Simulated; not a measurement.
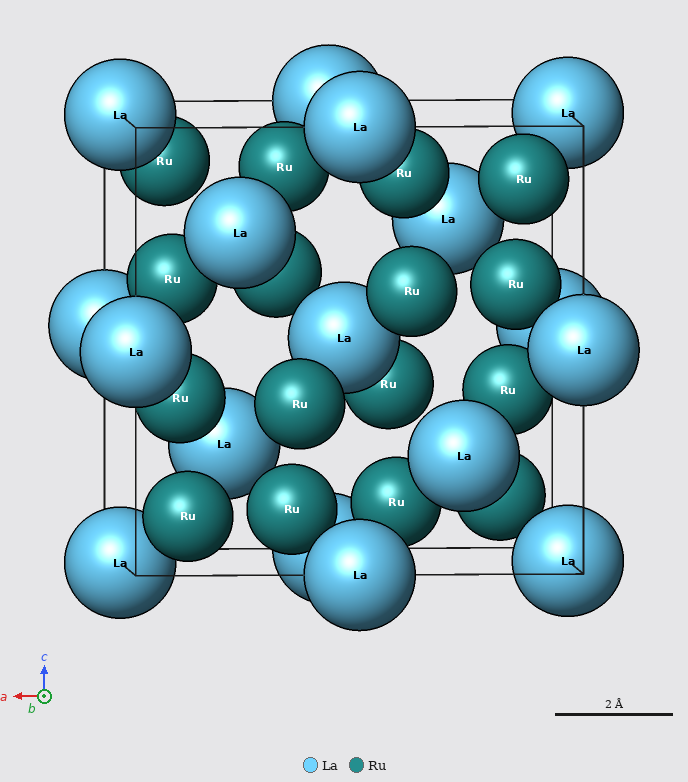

Figure 1. The structure as given in the input (spheres-only view of the cell 4 times as large as that of the calculation, set on its symmetry axes, seen at an oblique angle). An atom can appear more than once, as a periodic image.

# Run report: LaRu2, single-point calculation

- system: LaRu2 (Fd-3m, 6 atoms in the cell)
- method: DFT PBE, scalar-relativistic, plane waves, PAW, no spin polarisation

The structure was built on a prototype by a generator; it need not be a known phase.

## Input
```yaml
crystal:
  lattice:
    - [0.0, 3.86780625, 3.86780625]
    - [3.86780625, 0.0, 3.86780625]
    - [3.86780625, 3.86780625, 0.0]
  atoms:
    - { symbol: La, position: [0.75, 0.75, 0.75] }
    - { symbol: La, position: [0.5, 0.5, 0.5] }
    - { symbol: Ru, position: [0.125, 0.125, 0.125] }
    - { symbol: Ru, position: [0.625, 0.125, 0.125] }
    - { symbol: Ru, position: [0.125, 0.625, 0.125] }
    - { symbol: Ru, position: [0.125, 0.125, 0.625] }
basis:
  ecutwfc: 420
kpoints:
  mp_grid: { grid: [4, 4, 4] }
hamiltonian:
  xc: pbe
scf:
  occupations: { method: gaussian, width: 0.1 }
output:
  forces: true
  stress: true
  eigenvalues: true
```

Run on 8 threads of Arm Neoverse V2, 24 GiB of memory available, shared host.

Launch command:
```bash
dft run input.yaml --threads 8 --pin off --max-ram 14336MiB --backend cpu --events-out ev --progress --plain --runs-dir out
```

## Output
```
Engine: dft, aarch64-unknown-linux-gnu
Pseudopotentials: kind: paw
Pseudopotential: La, paw, valence charge 11, recommended cutoff 420 eV (normal), La.paw
Pseudopotential: Ru, paw, valence charge 16, recommended cutoff 420 eV (normal), Ru.paw
Functional definition: PBE
  parameter kappa = 0.804
  parameter beta = 0.06672455060314922
  exchange = pbe_x(kappa = kappa, mu = beta*pi^2/3)
  correlation = pbe_c(beta = beta)
Crystal: 6 atoms, lattice volume = 115.724 Å³
Basis set: ecut = 420 eV, 2229 PW (Γ), exchange–correlation on 80×80×80 points (8 copies of the dense FFT grid, shifted against one another)
Bands: 52, of which v1, the nominal top of the filled ones, is band 43 counted from 1 (42 counted from 0)
Symmetry: 48 space group operations
Space group: Fd-3m (ITA 227), of the structure as read, at distance tolerance 4.9e-5 Å
k-points: 8 of 64
Non-local potential: La, projectors of the file, l = 0: 3, l = 1: 2, l = 2: 2, l = 3: 3
Non-local potential: Ru, projectors of the file, l = 0: 3, l = 1: 2, l = 2: 2, l = 3: 1
PAW form: soft (Blöchl's): semilocal exchange-correlation on the pseudo side does not see the compensation charge
PAW one-centre angular grid: La, 590 points (default); XC on 64 Gauss nodes
PAW one-centre angular grid: Ru, 590 points (default); XC on 64 Gauss nodes
Initial density: superposition of atomic densities (neutral atoms: chi_scale 0, normalization atom), corrected by the library's trained network
Initial wavefunctions: pseudopotential atomic-orbital guess
Functional: x = pbe(κ = 0.804, μ = 0.2195149727645171), c = pbe(β = 0.06672455060314922)
SCF iter   1: F=—  HF=-36015.396909 eV  |F-HF|=—  |Δ(HF+E_count)|=         —  Δρ=1.17e-2  dr2=1.23e-1  ethr=1.77e-3  ⟨swp⟩=6.8  Hψ=1481  notcnv=0
preconditioner: auto → Kerker (q_TF=auto, 2.597 Å⁻¹)  [metal: Δε(μ)=0.023 eV  Ē_g=6.893 eV  σ=0.100 eV  W_gap=0.13  n_scr=26 (ndim 8)  ℏωp=24.4 eV  f_vac=0.000  D(μ)=10.01/eV (n_scr^D=112)]
SCF iter   2: F=—  HF=-36015.382119 eV  |F-HF|=—  |Δ(HF+E_count)|=   1.48e-2  Δρ=3.64e-3  dr2=9.57e-3  ethr=1.43e-4  ⟨swp⟩=2.1  Hψ=797  notcnv=0
SCF iter   3: F=—  HF=-36015.380815 eV  |F-HF|=—  |Δ(HF+E_count)|=   1.30e-3  Δρ=1.26e-3  dr2=1.28e-3  ethr=1.11e-5  ⟨swp⟩=2.1  Hψ=504  notcnv=0
SCF iter   4: F=—  HF=-36015.380698 eV  |F-HF|=—  |Δ(HF+E_count)|=   1.17e-4  Δρ=2.48e-4  dr2=7.91e-5  ethr=1.48e-6  ⟨swp⟩=2.0  Hψ=570  notcnv=0
SCF iter   5: F=—  HF=-36015.380680 eV  |F-HF|=—  |Δ(HF+E_count)|=   1.88e-5  Δρ=4.40e-5  dr2=3.35e-6  ethr=9.20e-8  ⟨swp⟩=2.1  Hψ=728  notcnv=0
SCF iter   6: F=—  HF=-36015.380679 eV  |F-HF|=—  |Δ(HF+E_count)|=   3.88e-7  Δρ=9.90e-6  dr2=1.97e-7  ethr=3.89e-9  ⟨swp⟩=2.5  Hψ=661  notcnv=0
SCF iter   7: F=-36015.380679 eV  HF=-36015.380679 eV  |F-HF|=1.63e-8  |Δ(HF+E_count)|=   8.15e-9  Δρ=3.81e-6  dr2=2.49e-8  ethr=1.16e-10  ⟨swp⟩=11.5  Hψ=1857  notcnv=0
SCF 1 converged in 7 iterations: F = -36015.380679 eV  dr2 = 2.49e-8
  greatest PAW one-centre occupation: 0.999 electrons in one spin orbital (limit 2), on the Ru atom at site 5 (counted from 0), in its partial waves of l = 0
```

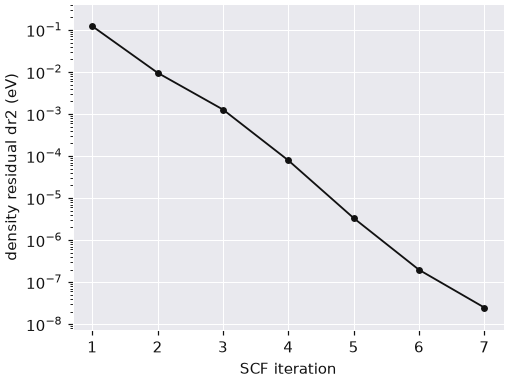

Figure 2. Convergence of the self-consistent field: density residual dr2 against the SCF iteration. The residual falls at every step.

```
SCF converged after 7 iterations
Free energy (F): -36015.380679 eV
Harris-Foulkes:  -36015.380679 eV  (|F-HF|=1.63e-8)
Internal energy: -36015.319346 eV  (E = F + TS)
E sigma→0 (E₀):  -36015.350012 eV
Entropy (-TS):   -0.061334 eV (-10.222 meV/atom)
Fermi energy:    17.694268 eV
--- Per-component energies (eV) ---
  E_band       = -457.158840
  E_kinetic    = 2449.364954
  E_local      = -7555.494531  (includes V_loc(G=0)·N_el)
  E_nonlocal   = 1570.890506
  E_hartree    = 2675.132637
  E_xc         = -1041.104929
  E_vxc        = -1252.178622  (∫ρ·V_xc dr)
  E_paw        = -24679.970772  (= ΣΔE_a)
  E_vpaw       = -1020.018018  (= ΣTr[D̂ρ^β])
  E_aug_tail   = -0.000699  (compensation charges beyond the density's cutoff)
  E_ewald      = -9434.136511
  E_smearing   = -0.061334  (= −TS)
  E_closure    = -0.000000  (closes the sum)
  Σ components = -36015.380679   (vs F -36015.380679, Δ=0.00e0)
--- Forces (eV/Å), atoms counted from 1 ---
  atom   1  La     0.00000000     0.00000000    -0.00000000
  atom   2  La     0.00000000     0.00000000     0.00000000
  atom   3  Ru     0.00000000    -0.00000000     0.00000000
  atom   4  Ru     0.00000000    -0.00000000     0.00000000
  atom   5  Ru     0.00000000     0.00000000     0.00000000
  atom   6  Ru     0.00000000    -0.00000000    -0.00000000
  max |Σ_I F_I| component: 1.45e-18 eV/Å
--- Stress (GPa, compression-positive) ---
       -1.385079      -0.000000       0.000000
       -0.000000      -1.385079      -0.000000
        0.000000       0.000000      -1.385079
  P = ⅓ Tr σ = -1.3851 GPa (-13.851 kbar)
--- Band table (eV; the first three rows and the last of 8) ---
  k-point 0: bands = ["-54.4675", "-54.3735", "-54.3735", "-54.3735", "-25.0601", "-24.6050", "-24.6050", "-24.6050", "-24.4237", "-24.4237", "-24.2138", "-24.2138", "-24.2138", "-24.1675", "-24.1675", "-24.1675", "-14.1713", "-13.7129", "1.6143", "1.6143", "1.6143", "2.5595", "2.5595", "2.5595", "11.7973", "13.5301", "13.5920", "13.5920", "13.5920", "14.7445", "14.7445", "15.6029", "15.6029", "15.6029", "17.2442", "17.2442", "17.4024", "17.4024", "17.4024", "17.6722", "17.6722", "17.6722", "17.7111", "17.7111", "19.0490", "19.0490", "19.0490", "19.6043", "19.9521", "19.9521", "19.9521", "20.4302"]
  k-point 1: bands = ["-54.4577", "-54.3834", "-54.3735", "-54.3735", "-24.9968", "-24.5989", "-24.5792", "-24.5792", "-24.4057", "-24.4057", "-24.2895", "-24.2374", "-24.2374", "-24.1895", "-24.1895", "-24.1675", "-14.1208", "-13.7634", "1.5794", "1.5794", "1.6241", "2.5282", "2.6130", "2.6130", "12.3276", "13.8169", "13.8683", "13.8683", "14.1935", "14.9325", "14.9325", "15.1064", "15.3301", "15.3301", "16.8190", "16.8593", "16.8593", "17.0874", "17.0874", "17.5585", "17.6363", "17.6363", "17.7624", "18.0203", "18.0203", "18.7950", "18.9336", "18.9336", "19.9176", "19.9176", "19.9509", "20.4552"]
  k-point 2: bands = ["-54.4441", "-54.3972", "-54.3735", "-54.3735", "-24.9201", "-24.5821", "-24.5535", "-24.5535", "-24.3895", "-24.3418", "-24.3418", "-24.3219", "-24.3219", "-24.1965", "-24.1965", "-24.1675", "-14.0512", "-13.8327", "1.5488", "1.5488", "1.5569", "2.5996", "2.6615", "2.6615", "12.8673", "14.1522", "14.1522", "14.1742", "15.0729", "15.1055", "15.2281", "15.2281", "15.7566", "15.7566", "15.8005", "15.8005", "15.8626", "15.9192", "16.6029", "16.6029", "17.4553", "17.5618", "17.5618", "18.0453", "18.0453", "18.8683", "18.8683", "19.3811", "19.9502", "20.4146", "20.4146", "20.4699"]
  k-point 7: bands = ["-54.4207", "-54.4207", "-54.3735", "-54.3735", "-24.7644", "-24.7644", "-24.4880", "-24.4880", "-24.3879", "-24.3879", "-24.3381", "-24.3381", "-24.2444", "-24.2444", "-24.2239", "-24.2239", "-13.9418", "-13.9418", "1.3981", "1.3981", "2.0964", "2.0964", "2.8092", "2.8092", "13.9062", "13.9062", "14.6018", "14.6018", "14.8178", "14.8178", "14.9046", "14.9046", "15.6613", "15.6613", "15.8100", "15.8100", "16.2352", "16.2352", "16.3187", "16.3187", "17.2429", "17.2429", "17.3965", "17.3965", "18.2301", "18.2301", "19.5205", "19.5205", "20.2100", "20.2100", "20.2793", "20.2793"]
```

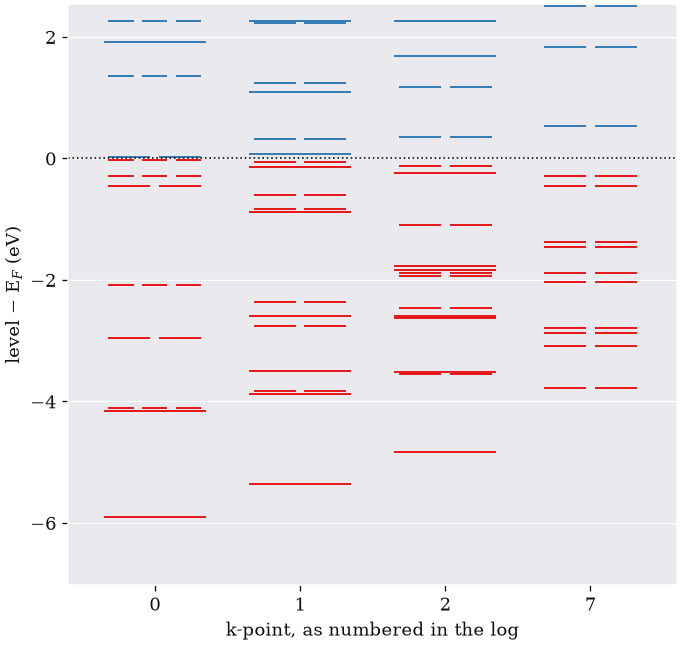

Figure 3. Kohn–Sham levels near the Fermi level (dotted) at the few k-points that the log prints; levels within 0.02 eV of each other stand side by side. The system is metallic on the full mesh.

## Results in brief

```csv
quantity,value
outcome,converged
space group (tolerance 0.01 Å),Fd-3m (227)
electrons treated,86
free energy,−36015.3807 eV
Fermi energy,17.694 eV
gap on the k-point mesh,none (metallic)
pressure,−1.39 GPa
largest force (length of the vector),under 0.001 eV/Å
wall time,0.58 s (CPU time 3.1 s)
peak memory,0.52 GiB
```
